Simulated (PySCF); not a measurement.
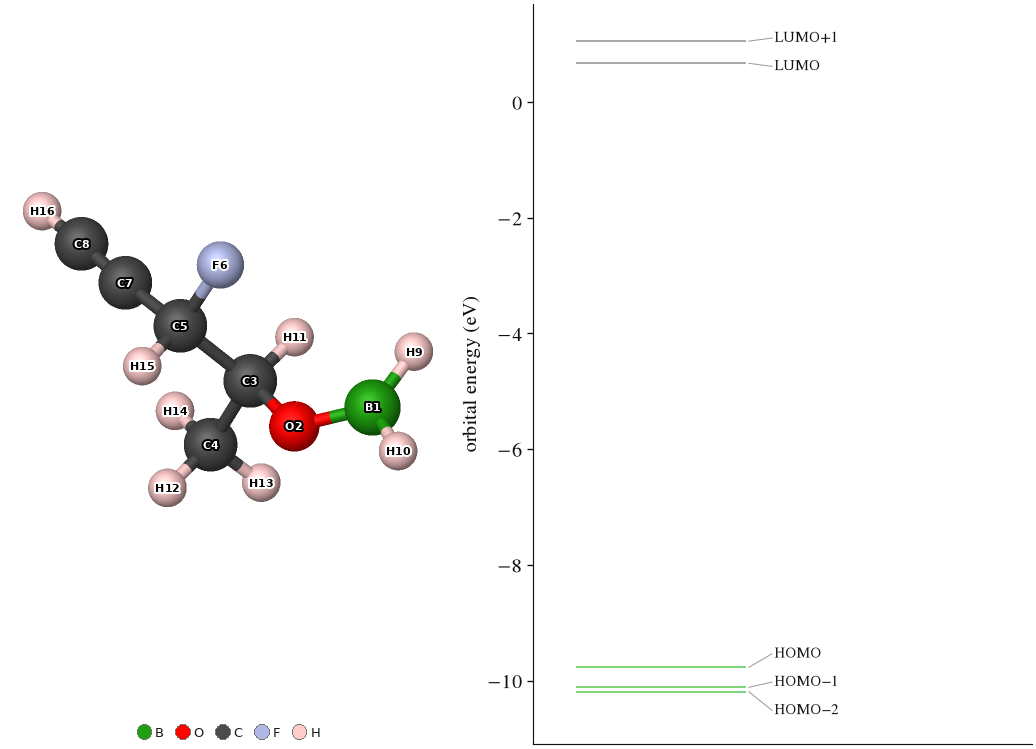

C₅H₈BFO, SMILES BO[C@@H](C)[C@@H](F)C#C. Kohn-Sham orbital energies near the frontier, CAM-B3LYP/def2-SVPD with PySCF, at a GFN2-xTB geometry (no frequency check), isolated molecule; empty levels in grey, levels within 0.03 eV side by side.

> Where do the frontier orbitals lie?

HOMO at −9.77 eV, LUMO at 0.67 eV, 10.44 eV apart.

> How far below the HOMO does the next level lie?

0.35 eV.

> List the levels with the atoms that carry most of them (a dash for levels above zero or within 0.03 eV of another, where shares mean little).

| orbital | energy (eV) | Löwdin shares |
| --- | --- | --- |
| LUMO+1 | 1.05 | – |
| LUMO | 0.67 | – |
| HOMO | −9.77 | C8 34 %, C7 31 %, C5 8 % |
| HOMO−1 | −10.12 | C7 25 %, C8 25 %, O2 14 % |
| HOMO−2 | −10.19 | O2 18 %, C7 18 %, C8 17 % |

Known limits of this run: the tight-binding geometry is rougher than a DFT one and adds to the error; one conformer of a flexible molecule; empty levels above zero depend strongly on the basis.

Cost: the TDDFT CAM-B3LYP/def2-SVPD run behind this (16 atoms in its input) took 2.1 min (wall time) on one thread of Intel Xeon at 2.5 GHz, with a peak memory of 1.1 GiB. The host was shared with other jobs, which can slow a run.
